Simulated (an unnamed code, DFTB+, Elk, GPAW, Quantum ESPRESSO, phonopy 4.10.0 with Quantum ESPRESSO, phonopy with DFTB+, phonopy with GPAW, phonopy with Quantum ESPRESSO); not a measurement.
# CaBe3 (Fm-3m): zone-centre modes from displaced atoms

Is this structure of CaBe3 (Fm-3m) stable at the zone centre, and do the programs agree?

Calculated with Quantum ESPRESSO 7.5; DFT PBE, plane waves, GBRV ultrasoft pseudopotentials (first level).

The structure was built from a prototype and need not be the compound's stable phase.

**1. The starting structure**

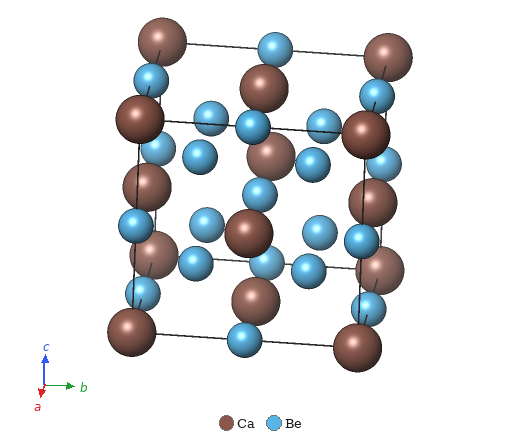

Start, viewed slightly off an axis; calcium brown, beryllium blue. This picture shows the conventional cell, with its axes. Some periodic images of atoms are drawn too.

**2. A probe with smearing**

A cheap run with smearing and empty bands tells whether the crystal has a gap, which sets the smearing width and the k meshes later on.

This step: DFT PBE, scalar-relativistic, plane waves, PAW; PAW set soft_1 (unnamed code).

input.yaml reads:

```yaml
crystal:
  lattice:
    - [-3.16418396, 0.0, 3.16418396]
    - [0.0, 3.16418396, 3.16418396]
    - [-3.16418396, 3.16418396, 0.0]
  atoms:
    - { symbol: Ca, position: [0.0, 0.0, 0.0] }
    - { symbol: Be, position: [0.5, 0.5, 0.5] }
    - { symbol: Be, position: [0.75, 0.75, 0.75] }
    - { symbol: Be, position: [0.25, 0.25, 0.25] }
kpoints:
  mp_grid: { grid: [6, 6, 6] }
hamiltonian:
  xc: pbe
  pseudopotentials: { kind: paw, paw: { folder: soft_1 } }
scf:
  occupations: { method: gaussian, width: 0.1 }
output:
  forces: true
  stress: true
  eigenvalues: true
```

On the command line:

```sh
$ dft run input.yaml --threads 2 --pin off --max-ram 5120MiB --backend cpu --events-out ev --progress --plain --runs-dir out
```

Numbers of over 12 decimals in the logs are rounded to 6 here.

Output:

```text
Engine: dft, x86_64-unknown-linux-gnu
Pseudopotentials: kind: paw
Pseudopotential: Ca, paw, valence charge 10, recommended cutoff 420 eV (normal), soft_1/Ca.paw
Pseudopotential: Be, paw, valence charge 2, recommended cutoff 420 eV (normal), soft_1/Be.paw
Functional definition: PBE
  parameter kappa = 0.804
  parameter beta = 0.066725
  exchange = pbe_x(kappa = kappa, mu = beta*pi^2/3)
  correlation = pbe_c(beta = beta)
Crystal: 4 atoms, lattice volume = 63.360 Å³
Basis set: ecut = 420 eV, 1243 PW (Γ), exchange–correlation on 60×60×60 points (8 copies of the dense FFT grid, shifted against one another)
Bands: 12, of which v1, the nominal top of the filled ones, is band 8 counted from 1 (7 counted from 0)
Symmetry: 48 space group operations
Space group: Fm-3m (ITA 225), of the structure as read, at distance tolerance 4.0e-5 Å
k-points: 16 of 216
Non-local potential: Ca, projectors of the file, l = 0: 3, l = 1: 2, l = 2: 2
[...]
E_smearing   = -0.009642  (= −TS)
  E_closure    = -0.000000  (closes the sum)
  Σ components = -2092.842205   (vs F -2092.842205, Δ=0.00e0)
--- Forces (eV/Å), atoms counted from 1 ---
  atom   1  Ca     0.00000000     0.00000000    -0.00000000
  atom   2  Be    -0.00000000    -0.00000000     0.00000000
  atom   3  Be    -0.00000000     0.00000000     0.00000000
  atom   4  Be    -0.00000000     0.00000000    -0.00000000
  max |Σ_I F_I| component: 6.36e-18 eV/Å
--- Stress (GPa, compression-positive) ---
       -6.672252       0.000000      -0.000000
        0.000000      -6.672252       0.000000
        0.000000      -0.000000      -6.672252
  P = ⅓ Tr σ = -6.6723 GPa (-66.723 kbar)
--- Band table (eV; the first three rows and the last of 16) ---
  k-point 0: bands = [... 4 lower, -1.2353, 5.4749, 5.4749, 5.4749, 7.9078, 7.9078, 7.9078, 8.6598]
  k-point 1: bands = [... 4 lower, -0.9363, 4.4422, 5.4597, 5.4597, 7.4073, 7.4073, 7.9725, 9.5819]
  k-point 2: bands = [... 4 lower, -0.0813, 2.7894, 5.2460, 5.2460, 7.5105, 7.5105, 7.8894, 9.1629]
  k-point 15: bands = [... 4 lower, 2.0074, 2.3204, 3.0374, 3.7718, 6.2245, 8.2827, 9.0714, 9.3507]
[key lines of the parts left out:]
SCF converged after 6 iterations
Free energy (F): -2092.842205 eV
Fermi energy:    5.402938 eV
```

Wall time 0.47 s (2 threads of Intel Xeon Platinum 8375C at 2.90GHz (Ice Lake), shared host); peak memory 0.31 GiB; 0.81 s of CPU time.

Worked out from the results:

| Item | Value |
| --- | --- |
| pressure | -6.672 GPa |
| volume per atom | 15.84 Å³ |
| gap on the k-mesh | 0 eV |

No gap opens on this mesh, so smearing is kept; the start stands at -6.7 GPa.

**3. The level's own cell, Quantum ESPRESSO PBE**

A level has its own equilibrium cell, which is sought here; levels that aren't relaxed below take the first one's cell. Plane waves with GBRV ultrasoft potentials: the basis doesn't move with the atoms and converges with the cutoff.

This step: DFT PBE, plane waves, GBRV ultrasoft pseudopotentials (Quantum ESPRESSO 7.5).

relax.py reads:

```python
import os
import numpy as np
from ase.io import read, write
from ase.calculators.espresso import Espresso, EspressoProfile
from ase.constraints import FixSymmetry
from ase.optimize import BFGS
from ase.filters import FrechetCellFilter

def calculator(label):
    return Espresso(profile=EspressoProfile(command='mpirun -n 2 pw.x -nk 2', pseudo_dir=os.path.abspath('pseudo')), directory=label,
                    pseudopotentials={'Ca': 'Ca.upf', 'Be': 'Be.upf'}, kpts=(12, 12, 12),
                    input_data=dict(ecutwfc=61.0, ecutrho=366.0, occupations='smearing', smearing='fd', degauss=0.00735, conv_thr=1e-10,
                                    mixing_beta=0.7, electron_maxstep=200, tprnfor=True, tstress=True))

atoms = read('POSCAR')
atoms.set_constraint(FixSymmetry(atoms, symprec=1e-3))
atoms.calc = calculator('relax')
opt = BFGS(FrechetCellFilter(atoms), trajectory='relax.traj')
if not opt.run(fmax=0.002, steps=80):
    raise RuntimeError('relaxation not converged')
print('cell', atoms.cell.cellpar().round(4), 'volume per atom', round(atoms.get_volume() / len(atoms), 4))
```

POSCAR reads:

```
Ca Be
 1.0000000000000000
    -3.1641839599999999    0.0000000000000000    3.1641839599999999
     0.0000000000000000    3.1641839599999999    3.1641839599999999
    -3.1641839599999999    3.1641839599999999    0.0000000000000000
 Ca  Be 
   1   3
Direct
 -0.0000000000000000  0.0000000000000000 -0.0000000000000000
  0.5000000000000000  0.5000000000000000  0.5000000000000000
  0.7500000000000001  0.7500000000000001  0.7500000000000001
  0.2500000000000000  0.2500000000000000  0.2500000000000000
```

On the command line:

```sh
$ python relax.py
```

Output:

```text
[clock times left out]
Step          Energy          fmax
BFGS:    0    -2170.063785        0.659102
BFGS:    1    -2170.081954        0.627704
BFGS:    2    -2170.242311        0.087252
BFGS:    3    -2170.245013        0.009147
BFGS:    4    -2170.245040        0.000102
cell [ 4.2813  4.2813  4.2813 60.     60.     60.    ] volume per atom 13.8723
```

The steps of the relaxation:

| step | energy less that of the first step (eV) | volume (Å³) |
| --- | --- | --- |
| 1 | 0.0000 | 63.36 |
| 2 | -0.0182 | 62.91 |
| 3 | -0.1785 | 54.63 |
| 4 | -0.1812 | 55.58 |
| 5 | -0.1813 | 55.49 |

| conventional cell, symmetrised | before | after | change |
| --- | --- | --- | --- |
| a (Å) | 6.328 | 6.055 | -4.3 % |
| b (Å) | 6.328 | 6.055 | -4.3 % |
| c (Å) | 6.328 | 6.055 | -4.3 % |
| volume (Å³/atom) | 15.84 | 13.87 | -12.4 % |

Final coordinates:

```
Ca Be
1.0
    -3.02733    0.00000    3.02733
     0.00000    3.02733    3.02733
    -3.02733    3.02733    0.00000
Ca Be
1 3
Direct
  0.00000 0.00000 0.00000
  0.50000 0.50000 0.50000
  0.75000 0.75000 0.75000
  0.25000 0.25000 0.25000
```

Worked out from the results:

| Property | Result |
| --- | --- |
| volume per atom | 13.87 Å³ |

The cutoff is raised for this step, since the stress converges more slowly than the forces and a low one would shrink the cell.

**4. Forces on displaced atoms, Quantum ESPRESSO PBE (own cell)**

At the zone centre all cells move alike, so single atoms of the unit cell are moved, by 0.02 Å along the few directions that symmetry leaves unlike.

forces.py reads:

```python
import os
import numpy as np
from ase.io import read, write
from ase.calculators.espresso import Espresso, EspressoProfile
from glob import glob

def calculator(label):
    return Espresso(profile=EspressoProfile(command='mpirun -n 2 pw.x -nk 2', pseudo_dir=os.path.abspath('pseudo')), directory=label,
                    pseudopotentials={'Ca': 'Ca.upf', 'Be': 'Be.upf'}, kpts=(12, 12, 12),
                    input_data=dict(ecutwfc=45.0, ecutrho=270.0, occupations='smearing', smearing='fd', degauss=0.00735, conv_thr=1e-10,
                                    mixing_beta=0.7, electron_maxstep=200, tprnfor=True, tstress=False))

forces = []
for name in sorted(glob('POSCAR-*')):
    atoms = read(name, format='vasp')
    atoms.calc = calculator(name.replace('POSCAR', 'disp'))
    forces.append(atoms.get_forces())
    print(name, 'energy', round(atoms.get_potential_energy(), 6), 'eV  largest force', round(float(abs(forces[-1]).max()), 5), 'eV/A', flush=True)
np.save('forces.npy', np.array(forces))
```

POSCAR reads:

```
Ca Be
 1.0000000000000000
    -3.0273252000000008    0.0000000000000000    3.0273252000000008
     0.0000000000000000    3.0273252000000013    3.0273252000000008
    -3.0273252000000008    3.0273252000000008    0.0000000000000000
 Ca  Be 
   1   3
Direct
 -0.0000000000000000  0.0000000000000000 -0.0000000000000000
  0.5000000000000000  0.4999999999999999  0.5000000000000000
  0.7500000000000001  0.7500000000000000  0.7500000000000001
  0.2500000000000000  0.2500000000000000  0.2500000000000000
```

displace.py reads:

```python
import phonopy
from phonopy.interface.calculator import read_crystal_structure, write_supercells_with_displacements

cell, info = read_crystal_structure('POSCAR', interface_mode='vasp')
ph = phonopy.Phonopy(cell, supercell_matrix=[1, 1, 1], primitive_matrix='P')
ph.generate_displacements(distance=0.02)
write_supercells_with_displacements('vasp', ph.supercell, ph.supercells_with_displacements)
ph.save('phonopy_disp.yaml')
print(len(ph.supercells_with_displacements), 'displaced supercells of', len(ph.supercell), 'atoms')
```

On the command line:

```sh
$ python displace.py
$ python forces.py
```

Output:

```text
POSCAR-001 energy -2170.241286 eV  largest force 0.15509 eV/A
POSCAR-002 energy -2170.243089 eV  largest force 0.02812 eV/A
POSCAR-003 energy -2170.24283 eV  largest force 0.06346 eV/A
```

The largest force components lie between 0.028 and 0.16 eV/Å. The forces are taken at 45 Ry, well under the cutoff of the relaxation, so they carry a larger basis error.

**5. From forces to phonons, Quantum ESPRESSO PBE (own cell)**

Forces over shifts give the constants, symmetry fills in the rest, and the drift of the forces is removed so that the acoustic modes vanish at Γ.

phonons.py reads:

```python
import numpy as np
import phonopy

ph = phonopy.load('phonopy_disp.yaml', produce_fc=False, is_nac=False)
f = np.load('forces.npy')
ph.forces = f - f.mean(axis=1, keepdims=True)
ph.produce_force_constants()
ph.symmetrize_force_constants()
ph.run_qpoints([[0, 0, 0]])
print('THz', np.round(ph.qpoints.frequencies[0], 3))
ph.set_irreps([0, 0, 0], degeneracy_tolerance=0.05)
ph.show_irreps()
```

On the command line:

```sh
$ python phonons.py
```

Output:

```text
THz [-0.    -0.     0.     7.404  7.404  7.404  7.691  7.691  7.691 13.49
 13.49  13.49 ]

-------------------------------
  Irreducible representations
-------------------------------
q-point: [0. 0. 0.]
Point group: m-3m
Point group at q-point: m-3m

Original rotation matrices:

     1         2         3         4         5         6
 --------  --------  --------  --------  --------  --------
  1  0  0  -1  0  0   1  1  1  -1 -1 -1   0  1  0   0 -1  0
  0  1  0   0 -1  0   0  0 -1   0  0  1   1  0  0  -1  0  0
  0  0  1   0  0 -1  -1  0  0   1  0  0  -1 -1 -1   1  1  1

     7         8         9        10        11        12
 --------  --------  --------  --------  --------  --------
  0  0 -1   0  0  1   0  0  1   0  0 -1  -1  0  0   1  0  0
  1  1  1  -1 -1 -1  -1 -1 -1   1  1  1   0 -1  0   0  1  0
  0 -1  0   0  1  0   1  0  0  -1  0  0   1  1  1  -1 -1 -1

    13        14        15        16        17        18
 --------  --------  --------  --------  --------  --------
 -1 -1 -1   1  1  1   0 -1  0   0  1  0   0  0  1   0  0 -1
  0  0  1   0  0 -1  -1  0  0   1  0  0   0  1  0   0 -1  0
  0  1  0   0 -1  0   0  0 -1   0  0  1  -1 -1 -1   1  1  1

    19        20        21        22        23        24
 --------  --------  --------  --------  --------  --------
 -1  0  0   1  0  0  -1 -1 -1   1  1  1   0 -1  0   0  1  0
  0  0 -1   0  0  1   1  0  0  -1  0  0   1  1  1  -1 -1 -1
  0 -1  0   0  1  0   0  0  1   0  0 -1  -1  0  0   1  0  0

    25        26        27        28        29        30
 --------  --------  --------  --------  --------  --------
  1  0  0  -1  0  0   1  1  1  -1 -1 -1   0  1  0   0 -1  0
 -1 -1 -1   1  1  1   0 -1  0   0  1  0   0  0  1   0  0 -1
  0  1  0   0 -1  0   0  0 -1   0  0  1   1  0  0  -1  0  0

    31        32        33        34        35        36
 --------  --------  --------  --------  --------  --------
  0  0 -1   0  0  1  -1 -1 -1   1  1  1   0 -1  0   0  1  0
[...]
37        38        39        40        41        42
 --------  --------  --------  --------  --------  --------
[...]
43        44        45        46        47        48
 --------  --------  --------  --------  --------  --------
[...]
Transformation matrix:

-0.500  0.000 -0.500
 0.000  0.500  0.500
 0.500  0.500  0.000

Rotation matrices after transformation matrix:

     E         i        C4        S4       C4^2       sgh
 --------  --------  --------  --------  --------  --------
[...]
C4        S4       C4^2       sgh       C2        sgd
 --------  --------  --------  --------  --------  --------
[...]
C4^2       sgh       C2        sgd       C3        S6
 --------  --------  --------  --------  --------  --------
[...]
C2        sgd       C3        S6        C4        S4
 --------  --------  --------  --------  --------  --------
[...]
C3        S6        C2        sgd       C3        S6
 --------  --------  --------  --------  --------  --------
[...]
C4        S4        C3        S6        C4        S4
 --------  --------  --------  --------  --------  --------
[...]
0  1  0   0 -1  0   0  0  1   0  0 -1   0  0  1   0  0 -1
  1  0  0  -1  0  0   1  0  0  -1  0  0   0 -1  0   0  1  0

    C3        S6        C2        sgd       C3        S6
 --------  --------  --------  --------  --------  --------
  0 -1  0   0  1  0  -1  0  0   1  0  0   0 -1  0   0  1  0
  0  0  1   0  0 -1   0  0  1   0  0 -1   0  0 -1   0  0  1
 -1  0  0   1  0  0   0  1  0   0 -1  0   1  0  0  -1  0  0

    C2        sgd       C3        S6        C4        S4
 --------  --------  --------  --------  --------  --------
 -1  0  0   1  0  0   0  1  0   0 -1  0   1  0  0  -1  0  0
  0  0 -1   0  0  1   0  0 -1   0  0  1   0  0 -1   0  0  1
  0 -1  0   0  1  0  -1  0  0   1  0  0   0  1  0   0 -1  0

Character table:

  1 (  -0.000): T1u
    ( 3,   0.0) ( 3, 180.0) ( 1,   0.0) ( 1, 180.0) ( 1, 180.0) ( 1,   0.0)
    ( 1,   0.0) ( 1, 180.0) ( 1, 180.0) ( 1,   0.0) ( 1, 180.0) ( 1,   0.0)
    ( 1, 180.0) ( 1,   0.0) ( 1, 180.0) ( 1,   0.0) ( 0,   0.0) ( 0,   0.0)
    ( 1, 180.0) ( 1,   0.0) ( 0,   0.0) ( 0,   0.0) ( 1,   0.0) ( 1, 180.0)
    ( 0,   0.0) ( 0,   0.0) ( 1, 180.0) ( 1,   0.0) ( 0,   0.0) ( 0,   0.0)
    ( 1,   0.0) ( 1, 180.0) ( 0,   0.0) ( 0,   0.0) ( 1,   0.0) ( 1, 180.0)
    ( 0,   0.0) ( 0,   0.0) ( 1, 180.0) ( 1,   0.0) ( 0,   0.0) ( 0,   0.0)
    ( 1, 180.0) ( 1,   0.0) ( 0,   0.0) ( 0,   0.0) ( 1,   0.0) ( 1, 180.0)

  4 (   7.404): T2g
    ( 3,   0.0) ( 3,   0.0) ( 1, 180.0) ( 1, 180.0) ( 1, 180.0) ( 1, 180.0)
    ( 1, 180.0) ( 1, 180.0) ( 1, 180.0) ( 1, 180.0) ( 1,   0.0) ( 1,   0.0)
    ( 1, 180.0) ( 1, 180.0) ( 1,   0.0) ( 1,   0.0) ( 0,   0.0) ( 0,   0.0)
    ( 1,   0.0) ( 1,   0.0) ( 0,   0.0) ( 0,   0.0) ( 1, 180.0) ( 1, 180.0)
    ( 0,   0.0) ( 0,   0.0) ( 1,   0.0) ( 1,   0.0) ( 0,   0.0) ( 0,   0.0)
    ( 1, 180.0) ( 1, 180.0) ( 0,   0.0) ( 0,   0.0) ( 1, 180.0) ( 1, 180.0)
    ( 0,   0.0) ( 0,   0.0) ( 1,   0.0) ( 1,   0.0) ( 0,   0.0) ( 0,   0.0)
    ( 1,   0.0) ( 1,   0.0) ( 0,   0.0) ( 0,   0.0) ( 1, 180.0) ( 1, 180.0)

  7 (   7.691): T1u
[...]
10 (  13.490): T1u
    ( 3,   0.0) ( 3, 180.0) ( 1,   0.0) ( 1, 180.0) ( 1, 180.0) ( 1,   0.0)
    ( 1,   0.0) ( 1, 180.0) ( 1, 180.0) ( 1,   0.0) ( 1, 180.0) ( 1,   0.0)
    ( 1, 180.0) ( 1,   0.0) ( 1, 180.0) ( 1,   0.0) ( 0,   0.0) ( 0,   0.0)
    ( 1, 180.0) ( 1,   0.0) ( 0,   0.0) ( 0,   0.0) ( 1,   0.0) ( 1, 180.0)
    ( 0,   0.0) ( 0,   0.0) ( 1, 180.0) ( 1,   0.0) ( 0,   0.0) ( 0,   0.0)
    ( 1,   0.0) ( 1, 180.0) ( 0,   0.0) ( 0,   0.0) ( 1,   0.0) ( 1, 180.0)
    ( 0,   0.0) ( 0,   0.0) ( 1, 180.0) ( 1,   0.0) ( 0,   0.0) ( 0,   0.0)
    ( 1, 180.0) ( 1,   0.0) ( 0,   0.0) ( 0,   0.0) ( 1,   0.0) ( 1, 180.0)
```

Worked out from the results:

```
highest optical zone-centre mode (no LO-TO term) : 450.0 cm⁻¹
lowest optical zone-centre mode                  : 247.0 cm⁻¹
```

No LO-TO term; unit eigenvectors of the mass-weighted matrix. The modes at Γ (shares of kinetic energy by element, %):

| mode | frequency (cm⁻¹) | symmetry | Ca % | Be % |
| --- | --- | --- | --- | --- |
| 1 | 0.0 | T1u | 60 | 40 |
| 2 | 0.0 | T1u | 60 | 40 |
| 3 | 0.0 | T1u | 60 | 40 |
| 4 | 247.0 | T2g | 0 | 100 |
| 5 | 247.0 | T2g | 0 | 100 |
| 6 | 247.0 | T2g | 0 | 100 |
| 7 | 256.6 | T1u | 5 | 95 |
| 8 | 256.6 | T1u | 5 | 95 |
| 9 | 256.6 | T1u | 5 | 95 |
| 10 | 450.0 | T1u | 35 | 65 |
| 11 | 450.0 | T1u | 35 | 65 |
| 12 | 450.0 | T1u | 35 | 65 |

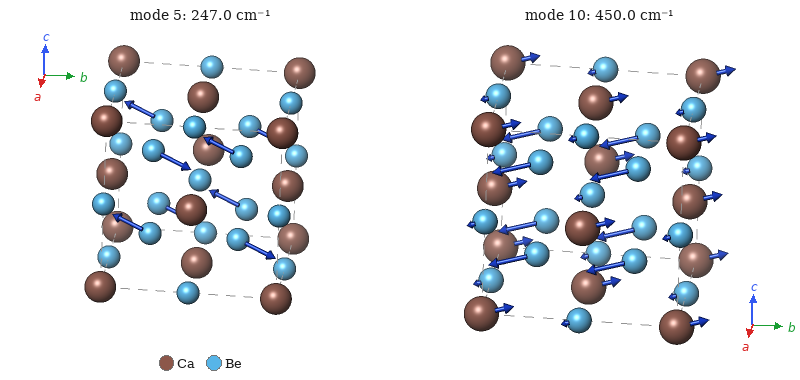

Displacement patterns of modes 5 and 10 at Γ; arrows are exaggerated. Some periodic images of atoms are drawn too.

The lowest optical mode at Γ lies at 247 cm⁻¹.

**6. Forces on displaced atoms, GPAW PBE**

Plane waves don't move with the atoms and converge with the cutoff; the PAW setups add fixed atomic parts.

This step: DFT PBE, scalar-relativistic, plane waves, GPAW PAW setups (GPAW 26.7.0).

forces.py reads:

```python
import os
import numpy as np
from ase.io import read, write
from gpaw import GPAW, PW, FermiDirac
from glob import glob
from ase.parallel import parprint, world

def calculator(label):
    return GPAW(mode=PW(650), xc='PBE', kpts={'size': (12, 12, 12), 'gamma': True}, occupations=FermiDirac(0.1),
                convergence={'forces': 1e-4, 'density': 1e-7}, maxiter=200, txt=label + '.txt')

forces = []
for name in sorted(glob('POSCAR-*')):
    atoms = read(name, format='vasp')
    atoms.calc = calculator(name.replace('POSCAR', 'disp'))
    forces.append(atoms.get_forces())
    parprint(name, 'energy', round(atoms.get_potential_energy(), 6), 'eV  largest force', round(float(abs(forces[-1]).max()), 5), 'eV/A', flush=True)
if world.rank == 0:
    np.save('forces.npy', np.array(forces))
```

POSCAR is that of step 4.

displace.py is that of step 4.

On the command line:

```sh
$ python displace.py
$ mpirun -n 2 gpaw python forces.py
```

Output:

```text
POSCAR-001 energy -11.011259 eV  largest force 0.15585 eV/A
POSCAR-002 energy -11.013066 eV  largest force 0.02848 eV/A
POSCAR-003 energy -11.012804 eV  largest force 0.06368 eV/A
```

Numbers from this step:

| Item | Value |
| --- | --- |
| net force left over, by displaced cell | 0, 0, 0 eV/Å |

The largest force components lie between 0.028 and 0.16 eV/Å.

[end of part 1 of 2]

[Host names and launcher messages were left out of these logs when they were recorded.]

[Logs are printed without paths, hosts, clocks, repeated set-up lines and the standing remarks that a program may print on its own settings, such as how far it seeks lower states.]

[Hosts, paths, dates, database ids (printed as entryN), source tags and the programs' standing remarks are cut or masked in the printed files.]
